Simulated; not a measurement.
# Li: from a guess to a relaxed structure

Where does this trial cell of Li go when cell and atoms are let free, and does the end survive a random kick?

Computed with an electronic-structure code (DFT PBE, scalar-relativistic, plane waves, PAW, unless a step's input says otherwise).

## (1) The starting structure

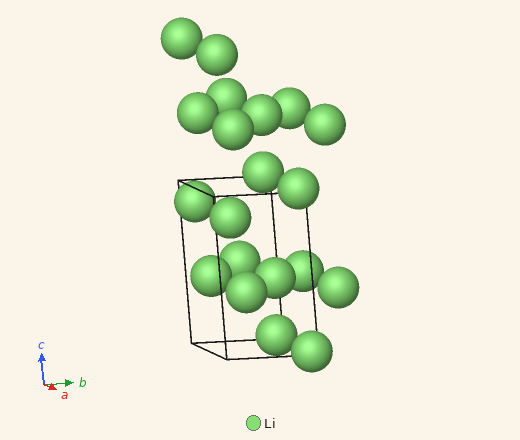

Start, viewed slightly off an axis; lithium green. 2×1×2 cells are drawn. Atoms on the faces are drawn again on the opposite ones.

Coordinates:

```
Li
1.0
     3.87756    0.00000    0.00000
     0.00000    3.39214    0.00000
    -1.46980    0.00000    5.55512
Li
4
Direct
  0.25722 0.50000 0.51238
  0.74278 0.00000 0.48762
  0.14156 0.11299 0.88171
  0.85844 0.61299 0.11829
```

The cell is invented: 4-, 6-connected net of one element (P2_1, No. 4). The dimensions are guesses.

## (2) The guess as it stands, on a coarse mesh

Input file input.yaml:

```yaml
crystal:
  lattice:
    - [3.87755912, 0.0, 0.0]
    - [0.0, 3.39214193, 0.0]
    - [-1.46980293, 0.0, 5.55511633]
  atoms:
    - { symbol: Li, position: [0.25721999, 0.5, 0.51238] }
    - { symbol: Li, position: [0.74278001, 0.0, 0.48762] }
    - { symbol: Li, position: [0.14155999, 0.11299002, 0.88170999] }
    - { symbol: Li, position: [0.85844001, 0.61299002, 0.11829001] }
basis:
  ecutwfc: 420
kpoints:
  mp_grid: { grid: [4, 6, 4] }
hamiltonian:
  xc: pbe
scf:
  occupations: { method: gaussian, width: 0.1 }
  lower_state_search: "off"
output:
  forces: true
  stress: true
  eigenvalues: true
```

The run is started by

```console
$ dft run input.yaml --threads 1 --pin off --max-ram 2560MiB --backend cpu --events-out ev --progress --plain --runs-dir out
```

Log, cut to the lines that bear on the results:

```text
[...]
SCF converged after 6 iterations
Free energy (F): -818.058437 eV
[...]
E sigma→0 (E₀):  -818.057523 eV
Entropy (-TS):   -0.001828 eV (-0.457 meV/atom)
Fermi energy:    1.387436 eV
[...]
--- Forces (eV/Å), atoms counted from 1 ---
  atom   1  Li     0.52205328     0.03123617     0.33272587
  atom   2  Li    -0.52205328     0.03123617    -0.33272587
  atom   3  Li     0.55482134    -0.03123625     0.43938109
  atom   4  Li    -0.55482134    -0.03123625    -0.43938109
[...]
--- Stress (GPa, compression-positive) ---
        1.995386      -0.000000      -0.967168
       -0.000000       2.464832      -0.000000
       -0.967169      -0.000000       3.072355
  P = ⅓ Tr σ = 2.5109 GPa (25.109 kbar)
--- Band table (eV; the first three rows and the last of 40) ---
  k-point 0: bands = ["-45.4213", "-45.3818", "-45.0948", "-45.0237", "-2.2826", "0.6467", "2.0692", "4.9305", "5.8299", "6.6671"]
[...]
```

Wall time 2.4 s (1 thread of Arm Neoverse V1, shared host); peak memory 0.3 GiB.

Read-out: pressure 2.5 GPa, largest force 0.71 eV/Å, gap on this mesh none (metal). A cheap, loose relaxation comes first.

## (3) Coarse relaxation

Edit input.yaml of step 2 so:

```diff
@@ -23 +23,6 @@
   eigenvalues: true
+relax:
+  adjacent_minimum: "off"
+  f_tol: 0.04
+  max_steps: 70
+  cell: { stress_tol: 0.4 }
```

The run is started by

```console
$ dft run input.yaml --threads 1 --pin off --max-ram 2560MiB --backend cpu --events-out ev --progress --plain --runs-dir out
```

Log:

```text
Warning: RAYON_NUM_THREADS=1 ignored (pool sized by the plan → 1); use --threads N
Engine: dft, aarch64-unknown-linux-gnu
Pseudopotentials: kind: paw
Pseudopotential: Li, paw, valence charge 3, recommended cutoff 420 eV (normal), Li.paw
Functional definition: PBE
  parameter kappa = 0.804
  parameter beta = 0.06672455060314922
  exchange = pbe_x(kappa = kappa, mu = beta*pi^2/3)
  correlation = pbe_c(beta = beta)
Crystal: 4 atoms, lattice volume = 73.068 Å³
Basis set: ecut = 420 eV, 1433 PW (Γ), exchange–correlation on 54×48×80 points (8 copies of the dense FFT grid, shifted against one another)
Bands: 10, of which v1, the nominal top of the filled ones, is band 6 counted from 1 (5 counted from 0)
Symmetry: 2 space group operations
Space group: P21 (ITA 4), of the structure as read, at distance tolerance 4.2e-5 Å
k-points: 40 of 96 (time reversal used)
Non-local potential: Li, projectors of the file, l = 0: 3, l = 1: 2, l = 2: 1
PAW form: soft (Blöchl's): semilocal exchange-correlation on the pseudo side does not see the compensation charge
PAW one-centre angular grid: Li, 110 points (default); XC on 64 Gauss nodes
Initial density: superposition of atomic densities (neutral atoms: chi_scale 0, normalization atom), corrected by the library's trained network
Initial wavefunctions: pseudopotential atomic-orbital guess
Functional: x = pbe(κ = 0.804, μ = 0.2195149727645171), c = pbe(β = 0.06672455060314922)
SCF iter   1: F=—  HF=-818.059047 eV  |F-HF|=—  |Δ(HF+E_count)|=         —  Δρ=1.12e-3  dr2=2.54e-3  ethr=1.77e-3  ⟨swp⟩=4.0  Hψ=2127  notcnv=0
preconditioner: auto → none  [insulator: Δε(μ)=0.156 eV  Ē_g=4.224 eV  σ=0.100 eV  W_gap=0.50  n_scr=8 (ndim 8)  ℏωp=8.7 eV  f_vac=0.000  D(μ)=0.34/eV (n_scr^D=0)  ε∞_Penn≈5.2]
SCF iter   2: F=—  HF=-818.058534 eV  |F-HF|=—  |Δ(HF+E_count)|=   5.13e-4  Δρ=5.52e-4  dr2=6.15e-4  ethr=2.12e-5  ⟨swp⟩=1.0  Hψ=720  notcnv=0
SCF iter   3: F=—  HF=-818.058446 eV  |F-HF|=—  |Δ(HF+E_count)|=   8.77e-5  Δρ=2.87e-4  dr2=1.18e-4  ethr=5.12e-6  ⟨swp⟩=1.8  Hψ=446  notcnv=0
SCF iter   4: F=—  HF=-818.058441 eV  |F-HF|=—  |Δ(HF+E_count)|=   5.91e-6  Δρ=1.24e-4  dr2=2.24e-5  ethr=9.87e-7  ⟨swp⟩=1.0  Hψ=399  notcnv=0
SCF iter   5: F=—  HF=-818.058437 eV  |F-HF|=—  |Δ(HF+E_count)|=   3.57e-6  Δρ=2.69e-5  dr2=1.05e-6  ethr=1.86e-7  ⟨swp⟩=1.0  Hψ=403  notcnv=0
SCF iter   6: F=-818.058437 eV  HF=-818.058437 eV  |F-HF|=9.36e-10  |Δ(HF+E_count)|=   4.31e-8  Δρ=2.86e-6  dr2=1.02e-8  ethr=8.33e-10  ⟨swp⟩=2.9  Hψ=1303  notcnv=0
SCF 1 converged in 6 iterations: F = -818.058437 eV  dr2 = 1.02e-8
relax step   1: F+E_penalty+E_count = -818.05843689 eV  Δ(F+E_penalty+E_count) = +0.000e0 eV  max|allowed force component| = 5.548e-1 eV/Å  Δτ_max = 0.0000 Å  P = +2.511 GPa  Ω = 73.068 Å³  (6 SCF iters, dr2 threshold 1.00e-7 eV, accepted)
Crystal: 4 atoms, lattice volume = 75.138 Å³
Basis set: ecut = 420 eV, 1469 PW (Γ), exchange–correlation on 54×48×80 points (8 copies of the dense FFT grid, shifted against one another)
Initial density: handed on by an earlier stage of this run
Initial wavefunctions: those handed on with the density
iter 1 solved again at ethr=6.41e-4 eV; its pass at ethr=3.10e-3 eV (dr2=7.69e-2 eV) is discarded
SCF iter   1: F=—  HF=-818.371284 eV  |F-HF|=—  |Δ(HF+E_count)|=         —  Δρ=4.62e-3  dr2=7.72e-2  ethr=6.41e-4  ⟨swp⟩=1.0  Hψ=3316  notcnv=0
preconditioner: auto → none  [insulator: Δε(μ)=0.166 eV  Ē_g=4.164 eV  σ=0.100 eV  W_gap=0.72  n_scr=8 (ndim 8)  ℏωp=8.6 eV  f_vac=0.000  D(μ)=0.71/eV (n_scr^D=2)  ε∞_Penn≈5.2]
SCF iter   2: F=—  HF=-818.357370 eV  |F-HF|=—  |Δ(HF+E_count)|=   1.39e-2  Δρ=2.30e-3  dr2=2.27e-2  ethr=6.41e-4  ⟨swp⟩=2.0  Hψ=614  notcnv=0
SCF iter   3: F=—  HF=-818.352113 eV  |F-HF|=—  |Δ(HF+E_count)|=   5.26e-3  Δρ=7.89e-4  dr2=9.82e-4  ethr=1.89e-4  ⟨swp⟩=1.8  Hψ=455  notcnv=0
SCF iter   4: F=—  HF=-818.351873 eV  |F-HF|=—  |Δ(HF+E_count)|=   2.40e-4  Δρ=1.90e-4  dr2=2.80e-5  ethr=8.19e-6  ⟨swp⟩=1.4  Hψ=439  notcnv=0
SCF iter   5: F=—  HF=-818.351875 eV  |F-HF|=—  |Δ(HF+E_count)|=   2.40e-6  Δρ=1.57e-5  dr2=6.70e-7  ethr=2.33e-7  ⟨swp⟩=1.6  Hψ=447  notcnv=0
SCF iter   6: F=-818.351875 eV  HF=-818.351875 eV  |F-HF|=1.26e-10  |Δ(HF+E_count)|=   8.08e-8  Δρ=2.60e-6  dr2=5.67e-9  ethr=3.33e-9  ⟨swp⟩=4.2  Hψ=1659  notcnv=0
SCF 2 converged in 6 iterations: F = -818.351875 eV  dr2 = 5.67e-9
relax step   2: F+E_penalty+E_count = -818.35187521 eV  Δ(F+E_penalty+E_count) = -2.934e-1 eV  max|allowed force component| = 2.515e-1 eV/Å  Δτ_max = 0.1948 Å  P = +1.326 GPa  Ω = 75.138 Å³  energy of the carried Pulay correction = -1.805e-5 eV  (6 SCF iters, dr2 threshold 4.00e-7 eV, accepted)
Crystal: 4 atoms, lattice volume = 75.814 Å³
Basis set: ecut = 420 eV, 1495 PW (Γ), exchange–correlation on 54×48×80 points (8 copies of the dense FFT grid, shifted against one another)
iter 1 solved again at ethr=4.68e-4 eV; its pass at ethr=3.10e-3 eV (dr2=5.61e-2 eV) is discarded
SCF iter   1: F=—  HF=-818.502818 eV  |F-HF|=—  |Δ(HF+E_count)|=         —  Δρ=3.69e-3  dr2=5.61e-2  ethr=4.68e-4  ⟨swp⟩=1.0  Hψ=3591  notcnv=0
preconditioner: auto → none  [insulator: Δε(μ)=0.188 eV  Ē_g=4.160 eV  σ=0.100 eV  W_gap=0.70  n_scr=8 (ndim 8)  ℏωp=8.5 eV  f_vac=0.000  D(μ)=0.49/eV (n_scr^D=0)  ε∞_Penn≈5.2]
SCF iter   2: F=—  HF=-818.493106 eV  |F-HF|=—  |Δ(HF+E_count)|=   9.71e-3  Δρ=1.80e-3  dr2=1.39e-2  ethr=4.68e-4  ⟨swp⟩=2.1  Hψ=654  notcnv=0
SCF iter   3: F=—  HF=-818.489729 eV  |F-HF|=—  |Δ(HF+E_count)|=   3.38e-3  Δρ=5.74e-4  dr2=3.26e-4  ethr=1.16e-4  ⟨swp⟩=1.8  Hψ=461  notcnv=0
SCF iter   4: F=—  HF=-818.489729 eV  |F-HF|=—  |Δ(HF+E_count)|=   4.24e-8  Δρ=5.54e-5  dr2=6.86e-6  ethr=2.71e-6  ⟨swp⟩=1.1  Hψ=404  notcnv=0
SCF iter   5: F=-818.489728 eV  HF=-818.489728 eV  |F-HF|=2.55e-9  |Δ(HF+E_count)|=   8.38e-7  Δρ=8.06e-6  dr2=4.00e-8  ethr=3.33e-9  ⟨swp⟩=6.7  Hψ=2249  notcnv=0
SCF 3 converged in 5 iterations: F = -818.489728 eV  dr2 = 4.00e-8
relax step   3: F+E_penalty+E_count = -818.48972818 eV  Δ(F+E_penalty+E_count) = -1.379e-1 eV  max|allowed force component| = 1.668e-1 eV/Å  Δτ_max = 0.2000 Å  P = +0.929 GPa  Ω = 75.814 Å³  energy of the carried Pulay correction = -2.383e-5 eV  (5 SCF iters, dr2 threshold 4.00e-7 eV, accepted)
[... from here on, the SCF cycles and remarks between the steps are left out ...]
relax step   4: F+E_penalty+E_count = -818.57697259 eV  Δ(F+E_penalty+E_count) = -8.724e-2 eV  max|allowed force component| = 8.636e-2 eV/Å  Δτ_max = 0.2000 Å  P = +0.568 GPa  Ω = 77.205 Å³  energy of the carried Pulay correction = -3.558e-5 eV  (6 SCF iters, dr2 threshold 4.00e-7 eV, accepted)
relax step   5: F+E_penalty+E_count = -818.64983382 eV  Δ(F+E_penalty+E_count) = -7.286e-2 eV  max|allowed force component| = 9.339e-2 eV/Å  Δτ_max = 0.1550 Å  P = +0.287 GPa  Ω = 78.725 Å³  energy of the carried Pulay correction = -4.816e-5 eV  (5 SCF iters, dr2 threshold 4.00e-7 eV, accepted)
relax step   6: F+E_penalty+E_count = -818.71023072 eV  Δ(F+E_penalty+E_count) = -6.040e-2 eV  max|allowed force component| = 5.456e-2 eV/Å  Δτ_max = 0.0866 Å  P = +0.159 GPa  Ω = 79.622 Å³  energy of the carried Pulay correction = -5.547e-5 eV  (5 SCF iters, dr2 threshold 4.00e-7 eV, accepted)
relax step   7: F+E_penalty+E_count = -818.75555029 eV  Δ(F+E_penalty+E_count) = -4.532e-2 eV  max|allowed force component| = 3.890e-2 eV/Å  Δτ_max = 0.0662 Å  P = +0.048 GPa  Ω = 80.186 Å³  energy of the carried Pulay correction = -6.002e-5 eV  (5 SCF iters, dr2 threshold 4.00e-7 eV, accepted)
relax step   8: F+E_penalty+E_count = -818.77779105 eV  Δ(F+E_penalty+E_count) = -2.224e-2 eV  max|allowed force component| = 1.757e-2 eV/Å  Δτ_max = 0.0118 Å  P = +0.045 GPa  Ω = 79.962 Å³  energy of the carried Pulay correction = -5.821e-5 eV  (5 SCF iters, dr2 threshold 4.00e-7 eV, accepted)
relax step   9: F+E_penalty+E_count = -818.78050790 eV  Δ(F+E_penalty+E_count) = -2.717e-3 eV  max|allowed force component| = 5.857e-4 eV/Å  Δτ_max = 0.0090 Å  P = -0.006 GPa  Ω = 80.157 Å³  energy of the carried Pulay correction = -5.979e-5 eV  (4 SCF iters, dr2 threshold 4.00e-7 eV, accepted)
relax step  10: F+E_penalty+E_count = -818.77997123 eV  Δ(F+E_penalty+E_count) = +5.367e-4 eV  max|allowed force component| = 1.133e-1 eV/Å  Δτ_max = 0.0391 Å  P = -0.048 GPa  Ω = 80.092 Å³  energy of the carried Pulay correction = -5.927e-5 eV  (7 SCF iters, rejected (line search))
relax step  11: F+E_penalty+E_count = -818.78508464 eV  Δ(F+E_penalty+E_count) = -4.577e-3 eV  max|allowed force component| = 5.042e-2 eV/Å  Δτ_max = 0.0162 Å  P = +0.016 GPa  Ω = 79.881 Å³  energy of the carried Pulay correction = -5.756e-5 eV  (6 SCF iters, accepted)
relax step  12: F+E_penalty+E_count = -818.78738189 eV  Δ(F+E_penalty+E_count) = -2.297e-3 eV  max|allowed force component| = 4.505e-2 eV/Å  Δτ_max = 0.0375 Å  P = +0.048 GPa  Ω = 79.518 Å³  energy of the carried Pulay correction = -5.463e-5 eV  (6 SCF iters, dr2 threshold 1.59e-7 eV, accepted)
relax step  13: F+E_penalty+E_count = -818.78923009 eV  Δ(F+E_penalty+E_count) = -1.848e-3 eV  max|allowed force component| = 3.067e-3 eV/Å  Δτ_max = 0.0208 Å  P = +0.046 GPa  Ω = 79.569 Å³  energy of the carried Pulay correction = -5.504e-5 eV  (4 SCF iters, dr2 threshold 1.27e-7 eV, accepted)
relax step  14: F+E_penalty+E_count = -818.79920300 eV  Δ(F+E_penalty+E_count) = -9.973e-3 eV  max|allowed force component| = 3.049e-3 eV/Å  Δτ_max = 0.0000 Å  P = +0.198 GPa  Ω = 79.569 Å³  stress off target by 4.81e-1 GPa  SCF on the basis re-selected at this cell (its energy is not comparable with the rows above)  (6 SCF iters)
relax step  15: F+E_penalty+E_count = -818.80065549 eV  Δ(F+E_penalty+E_count) = -1.452e-3 eV  max|allowed force component| = 2.527e-4 eV/Å  Δτ_max = 0.0016 Å  P = -0.007 GPa  Ω = 80.725 Å³  energy of the carried Pulay correction = -7.345e-6 eV  (4 SCF iters, dr2 threshold 4.00e-7 eV, accepted)
Basis set: ecut = 420 eV, 1587 PW (Γ), exchange–correlation on 54×48×108 points (8 copies of the dense FFT grid, shifted against one another)
iter 1 solved again at ethr=6.41e-10 eV; its pass at ethr=3.10e-3 eV (dr2=7.69e-8 eV) is discarded
SCF iter   1: F=—  HF=-818.800658 eV  |F-HF|=—  |Δ(HF+E_count)|=         —  Δρ=5.47e-5  dr2=5.66e-8  ethr=6.41e-10  ⟨swp⟩=3.1  Hψ=3412  notcnv=0
preconditioner: auto → none  [insulator: Δε(μ)=0.193 eV  Ē_g=4.095 eV  σ=0.100 eV  W_gap=0.80  n_scr=12 (ndim 8)  ℏωp=8.3 eV  f_vac=0.000  D(μ)=0.80/eV (n_scr^D=2)  ε∞_Penn≈5.1]
SCF iter   2: F=—  HF=-818.800659 eV  |F-HF|=—  |Δ(HF+E_count)|=   6.09e-7  Δρ=2.73e-5  dr2=1.50e-8  ethr=4.72e-10  ⟨swp⟩=2.0  Hψ=654  notcnv=0
SCF iter   3: F=—  HF=-818.800662 eV  |F-HF|=—  |Δ(HF+E_count)|=   2.55e-6  Δρ=3.66e-6  dr2=2.43e-8  ethr=1.25e-10  ⟨swp⟩=2.0  Hψ=649  notcnv=0
SCF iter   4: F=-818.800662 eV  HF=-818.800662 eV  |F-HF|=6.51e-10  |Δ(HF+E_count)|=   3.01e-8  Δρ=4.93e-7  dr2=4.60e-11  ethr=2.13e-11  ⟨swp⟩=2.1  Hψ=1223  notcnv=0
SCF 16 converged in 4 iterations: F = -818.800662 eV  dr2 = 4.60e-11
relax step  16: F+E_penalty+E_count = -818.80066155 eV  Δ(F+E_penalty+E_count) = -6.061e-6 eV  max|allowed force component| = 2.436e-4 eV/Å  Δτ_max = 0.0000 Å  P = -0.008 GPa  Ω = 80.725 Å³  stress off target by 1.47e-1 GPa  SCF on the basis re-selected at this cell (its energy is not comparable with the rows above)  (4 SCF iters)
basis re-selected at this cell: Δ(F+E_penalty+E_count) = -6.061e-6 eV, ΔP = -0.000 GPa vs the last step (what re-selecting the basis moved, of the pressure what is left beyond the Pulay correction that the steps carried, after the strain that the cell walked since its last selection, with what the two solves' SCF thresholds leave and, on support functions, any second-order correction that the steps lacked; it is no measure of the basis error at this ecutwfc). The dense FFT grid was sized anew with the basis: this SCF ran on 27×24×54 points, the steps before it on 27×24×50, so part of this shift can come from that change (see relax.cell in the input reference). This SCF's stress stands 1.47e-1 GPa from its target on what of the cell is left free (relax.cell.stress_tol is 4.00e-1 GPa) and its largest allowed force component is 2.44e-4 eV/Å (relax.f_tol is 4.00e-2 eV/Å): within both
SCF converged after 4 iterations
Free energy (F): -818.800662 eV
Harris-Foulkes:  -818.800662 eV  (|F-HF|=6.51e-10)
Internal energy: -818.796662 eV  (E = F + TS)
E sigma→0 (E₀):  -818.798662 eV
Entropy (-TS):   -0.003999 eV (-1.000 meV/atom)
Fermi energy:    0.976221 eV
--- Per-component energies (eV) ---
  E_band       = -365.104303
  E_kinetic    = 84.799599
  E_local      = -528.159110  (includes V_loc(G=0)·N_el)
  E_nonlocal   = -132.965029
  E_hartree    = 156.811600
  E_xc         = -40.294515
  E_vxc        = -51.870537  (∫ρ·V_xc dr)
  E_paw        = -84.046810  (= ΣΔE_a)
  E_vpaw       = -50.532445  (= ΣTr[D̂ρ^β])
  E_aug_tail   = 0.000058  (compensation charges beyond the density's cutoff)
  E_ewald      = -274.942454
  E_smearing   = -0.003999  (= −TS)
  E_closure    = -0.000000  (closes the sum)
  Σ components = -818.800662   (vs F -818.800662, Δ=0.00e0)
--- Forces (eV/Å), atoms counted from 1 ---
  atom   1  Li     0.00024356    -0.00002499     0.00014899
  atom   2  Li    -0.00024356    -0.00002499    -0.00014899
  atom   3  Li    -0.00013880     0.00002474    -0.00023403
  atom   4  Li     0.00013880     0.00002474     0.00023403
  max |Σ_I F_I| component: 5.05e-7 eV/Å
--- Stress (GPa, compression-positive) ---
       -0.146778      -0.000000      -0.001864
       -0.000000       0.047931       0.000000
       -0.001864       0.000000       0.075638
  P = ⅓ Tr σ = -0.0077 GPa (-0.077 kbar)
--- Band table (eV; the first three rows and the last of 40) ---
  k-point 0: bands = ["-45.4719", "-45.4532", "-45.4532", "-45.4405", "-2.5422", "0.1475", "0.1477", "4.6395", "7.5735", "7.6022"]
  k-point 1: bands = ["-45.4703", "-45.4596", "-45.4476", "-45.4413", "-2.3769", "-1.0403", "1.6942", "4.8559", "5.8019", "6.5793"]
  k-point 2: bands = ["-45.4658", "-45.4658", "-45.4436", "-45.4436", "-1.8786", "-1.8786", "3.5976", "3.5977", "5.5039", "5.5040"]
  k-point 39: bands = ["-45.4531", "-45.4531", "-45.4502", "-45.4502", "1.0788", "1.0788", "4.0330", "4.0330", "4.3422", "4.3422"]
--- Relaxed structure (14 steps of the walk, 13 accepted, 2 SCFs on fresh bases) ---
  F+E_penalty+E_count = -818.80066155 eV   max|allowed force component| = 2.436e-4 eV/Å   (the final SCF, on the basis selected at the relaxed cell)
  cell:  # Å, volume = 80.7254 Å³
    - [3.708279293957361, 8.02706462695929e-17, -0.7230137052570549]
    - [7.022186291237881e-17, 3.2864546151015457, -7.441094423334097e-17]
    - [-2.441449561291056, -1.5228541787460654e-16, 7.09985948778249]
  atoms:
    - { symbol: Li, position: [0.3749664966572076, 0.5565026935481661, 0.6249882585181711] }
    - { symbol: Li, position: [0.6250335033427923, 0.05650269354816608, 0.3750117414818288] }
    - { symbol: Li, position: [0.12502101360088674, 0.056487326451833936, 0.8750178465122698] }
    - { symbol: Li, position: [0.874978986399113, 0.5564873264518341, 0.1249821534877299] }
```

Run time: 60 s. Hardware: 1 thread of Arm Neoverse V1, shared host; peak memory 0.34 GiB.

Relaxation path:

| step | E - E(step 1) (eV/cell) | largest force component (eV/Å) | pressure (GPa) | volume (Å³) |
| --- | --- | --- | --- | --- |
| 1 | 0.0000 | 0.5548 | 2.51 | 73.07 |
| 2 | -0.2934 | 0.2515 | 1.33 | 75.14 |
| 3 | -0.4313 | 0.1668 | 0.93 | 75.81 |
| 4 | -0.5185 | 0.0864 | 0.57 | 77.21 |
| 5 | -0.5914 | 0.0934 | 0.29 | 78.72 |
| 6 | -0.6518 | 0.0546 | 0.16 | 79.62 |
| 7 | -0.6971 | 0.0389 | 0.05 | 80.19 |
| 8 | -0.7194 | 0.0176 | 0.05 | 79.96 |
| 9 | -0.7221 | 0.0006 | -0.01 | 80.16 |
| 10 | -0.7215 | 0.1133 | -0.05 | 80.09 |
| 11 | -0.7266 | 0.0504 | 0.02 | 79.88 |
| 12 | -0.7289 | 0.0450 | 0.05 | 79.52 |
| 13 | -0.7308 | 0.0031 | 0.05 | 79.57 |
| 14 | -0.7408 | 0.0030 | 0.20 | 79.57 |
| 15 | -0.7422 | 0.0003 | -0.01 | 80.73 |
| 16 | -0.7422 | 0.0002 | -0.01 | 80.73 |

Step 1 is the start. Steps 14, 16 each repeat the geometry before them on a plane-wave basis chosen anew, so the energy can jump there without any move. Step 10 was tried and not accepted.

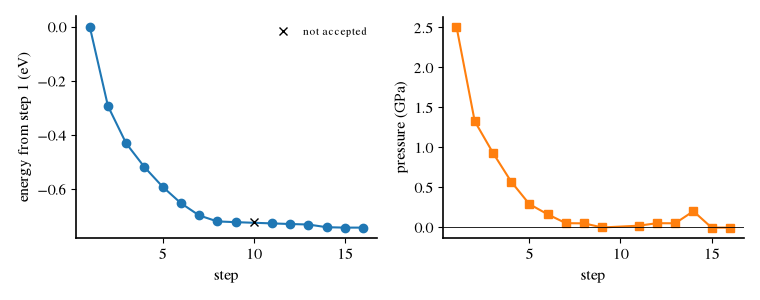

Energy and pressure along the relaxation.

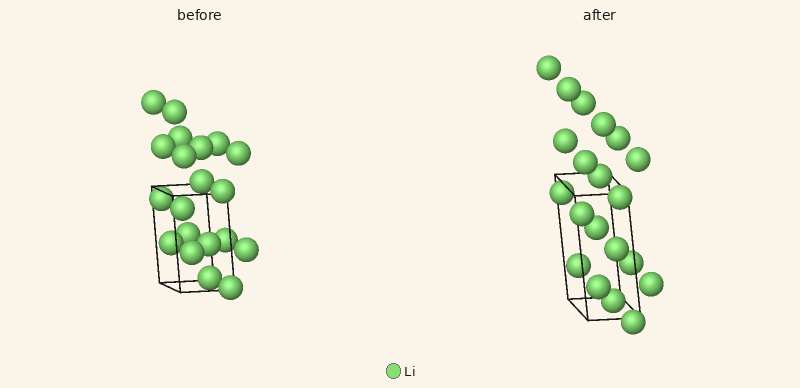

The structure before (left) and after (right) the relaxation, drawn at the same scale.

|  | before | after | change |
| --- | --- | --- | --- |
| a (Å) | 3.878 | 3.778 | -2.6 % |
| b (Å) | 3.392 | 3.286 | -3.1 % |
| c (Å) | 5.746 | 7.508 | +30.7 % |
| β (°) | 104.82 | 120.01 | +14.5 % |
| volume (Å³/atom) | 18.27 | 20.18 | +10.5 % |
| shortest distance (Å) | 2.424 | 2.981 | +23.0 % |
| space group (0.01 Å) | P2_1 | Immm | changed |

(Part 1 of 4 ends here.)
